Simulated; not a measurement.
## Electronic structure of C3H2FGa (SMILES C=C=[C-][Ga+][F]) in real space

The calculation's input:

```
crystal:
  periodic: [false, false, false]
  atoms:
    - {symbol: C, position_ang: [2.504958, 1.265838, -1.114073]}
    - {symbol: C, position_ang: [2.248394, 2.514825, -1.298987]}
    - {symbol: C, position_ang: [2.173765, 3.826152, -1.514611]}
    - {symbol: F, position_ang: [1.589814, -1.888602, -0.479132]}
    - {symbol: Ga, position_ang: [1.366085, -0.175752, -0.745107]}
    - {symbol: H, position_ang: [2.242380, 4.539801, -0.686375]}
    - {symbol: H, position_ang: [2.041657, 4.225684, -2.526003]}
basis:
  gaussian:
    orbitals: def2-TZVPD
hamiltonian:
  xc: pbe0
output:
  forces: true
  orbitals: {seedname: orbitals}
```

Run with:

```sh
dft run input.yaml --threads 2 --pin off --max-ram 4350MiB --events-out events.jsonl --progress --plain --runs-dir runs
```

Geometry: r2SCAN-D4/def2-SVP.

The calculation used an electronic-structure code, isolated molecule in a Gaussian basis; Kohn-Sham density functional theory, functional PBE0.

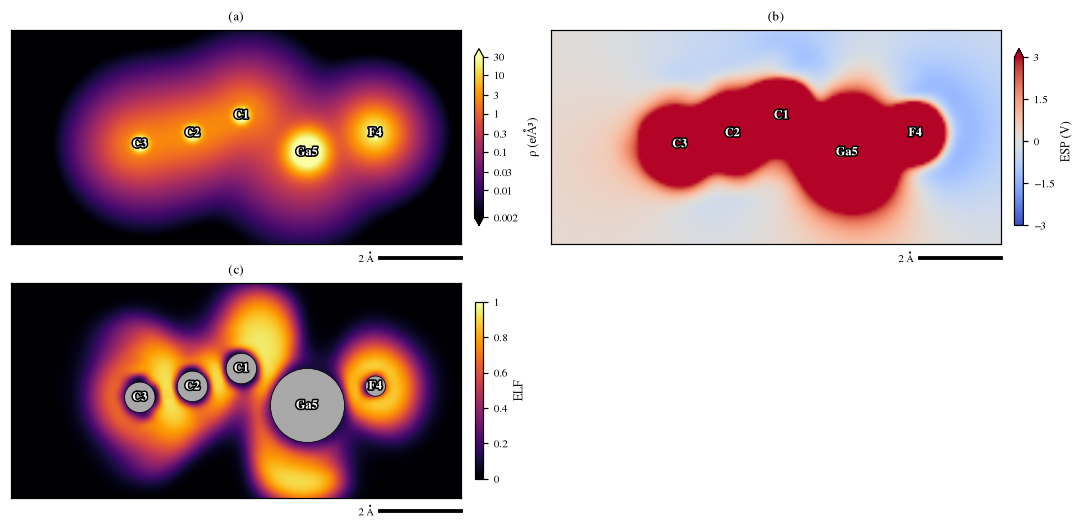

Figure 1. (a) electron density; (b) electrostatic potential; (c) ELF on the plane of atoms C2, C1 and Ga5. Grey discs cover the atomic cores in the ELF map.

> Interpret the plot.

- Atoms in the plane: C, F and Ga.
- C–C (1.29 Å): ρ at the midpoint is about 2.5 e/Å³; the ELF peaks at about 0.90 between the atoms (a short, multiple covalent bond).
- Ga–F (1.75 Å): ρ at the midpoint is about 0.91 e/Å³; the ELF peaks at about 0.85 in the valence shell of F, 0.5 Å from its nucleus, and is about 0.15 at the midpoint.
- C–Ga (1.87 Å): ρ at the midpoint is about 0.82 e/Å³; the ELF peaks at about 0.80 in the valence shell of C, 0.7 Å from its nucleus, and is about 0.40 at the midpoint.
- C–C (1.33 Å): ρ at the midpoint is about 2.3 e/Å³; the ELF peaks at about 0.90 between the atoms (a multiple bond).
- The ELF also peaks beside F4 and C1, away from the bonds: lone-pair regions.
- In this plane, outside the dense part of the molecule, the potential is most negative (−1.3 V) near F4.

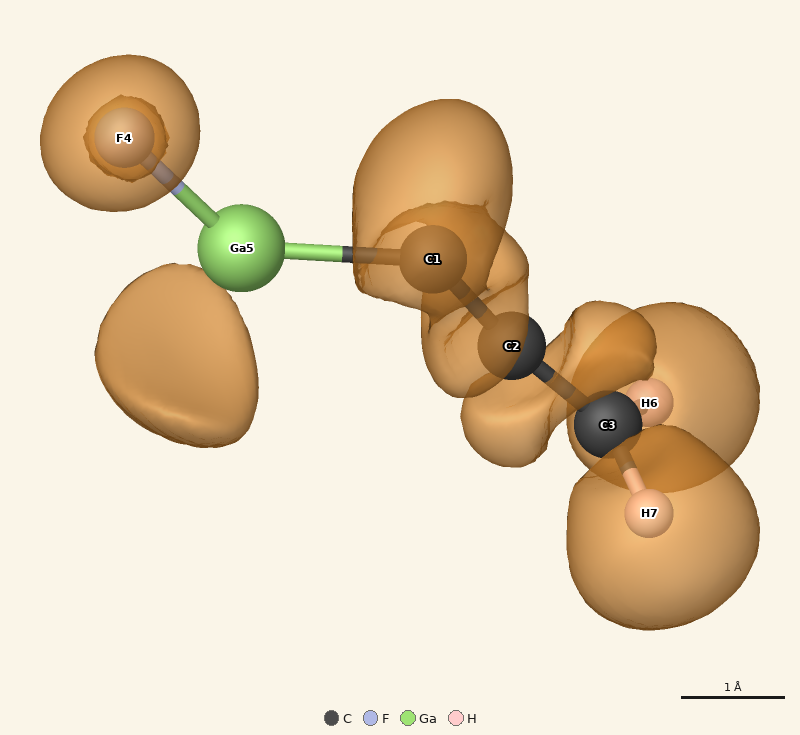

Figure 2. Isosurface of the electron localisation function at 0.75 (orange), seen at an oblique angle. Only the valence region is drawn (cores and ρ < 0.01 e/Å³ removed).

> Describe the localisation domains.

At this value the surface marks out one region between bonded C–C atoms (shared pairs), two regions around hydrogen nuclei, one region on C in which the atom's valence shell and bonds are merged, one lobe on Ga, pointing away from the bonds (lone pairs) and one region wrapped around F (its valence shell).

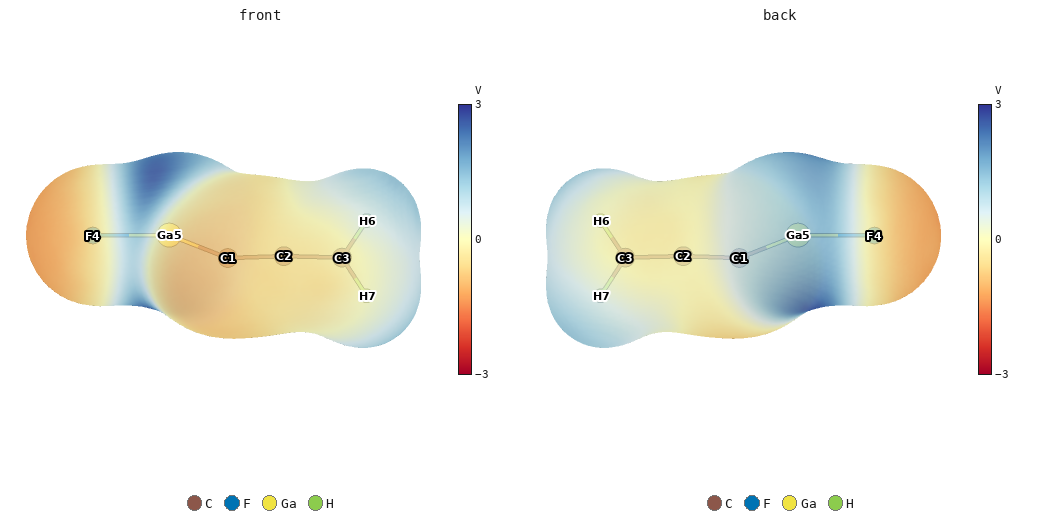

Figure 3. The molecular electrostatic potential painted on the density surface at 0.002 e/bohr³, seen from the front and from behind; red is negative and blue positive.

> Describe the electrostatic potential map.

The most negative region (about −1.2 V) lies over F4, the most positive (about +2.6 V) over Ga5.

> How polar is the molecule by this calculation?

Its dipole moment is 2.70 D.

Run time: the run behind this (7 atoms in its input) took 11 s (wall time) on 2 threads of Intel Xeon Platinum 8259CL (Skylake/Cascade Lake). The host was shared, and the program was a development build.
